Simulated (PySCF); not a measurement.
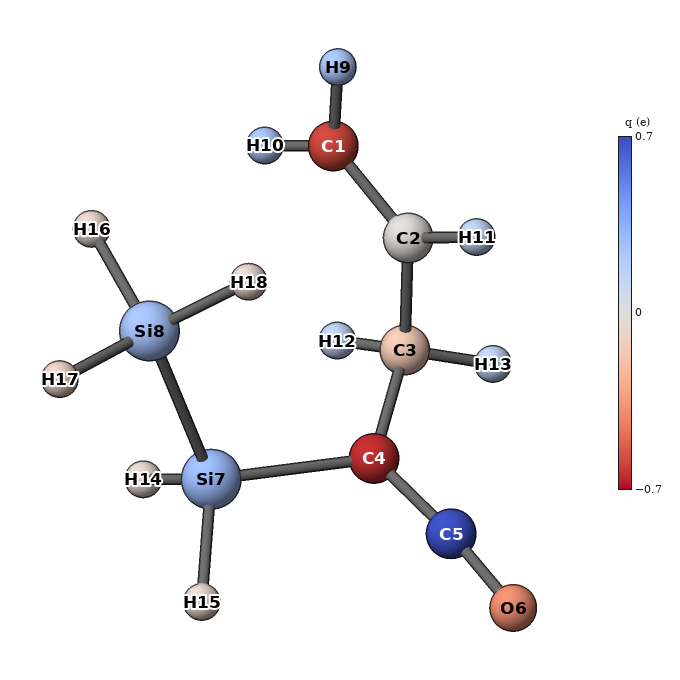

Atoms are coloured by their ESP-fitted charges. Computed geometry: GFN2-xTB optimisation. No frequency run is at hand to confirm it as a minimum. Properties computed with PBE0/pcSseg-1, gas phase (PySCF 2.14.0).

Give the ESP-fitted charges atom by atom.

```tsv
atom	value (e)
C1	−0.58
C2	−0.02
C3	−0.14
C4	−0.64
C5	0.67
O6	−0.38
Si7	0.28
Si8	0.24
H9	0.22
H10	0.24
H11	0.14
H12	0.15
H13	0.14
H14	−0.05
H15	−0.06
H16	−0.07
H17	−0.09
H18	−0.06
```

The geometry is semi-empirical. Around Si such bond lengths and angles can be off by a tenth of an ångström or more and by several degrees, and values that hang on the shape move with them.

Cost: the PBE0/pcSseg-1 NMR shielding run behind this (18 atoms in its input) took 64 s on one thread of Arm Neoverse N1, with a peak memory of 0.9 GiB. The host was shared with other jobs.
